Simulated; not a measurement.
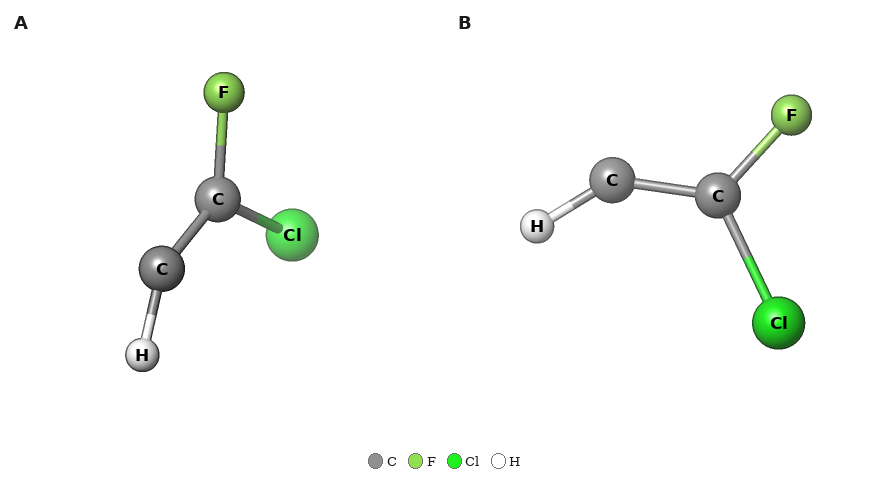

Distant atoms are faded towards the background colour. Charge 0, doublet. The computed structure is the end point of a PBE0-D4/def2-TZVP optimisation. No frequency run is at hand to confirm it as a minimum.

How are A and B related: the same structure turned, mirror images, conformers, diastereomers or constitutional isomers?

They are the same structure, C2HClF, seen from two directions. With point group Cs it is achiral, so its mirror image would be the same too.

Time and hardware: the PBE0-D4/def2-TZVP run behind this (5 atoms in its input) needed 25 s (wall time) on 2 threads of Arm Neoverse V2. The host was shared, and the program was a development build.
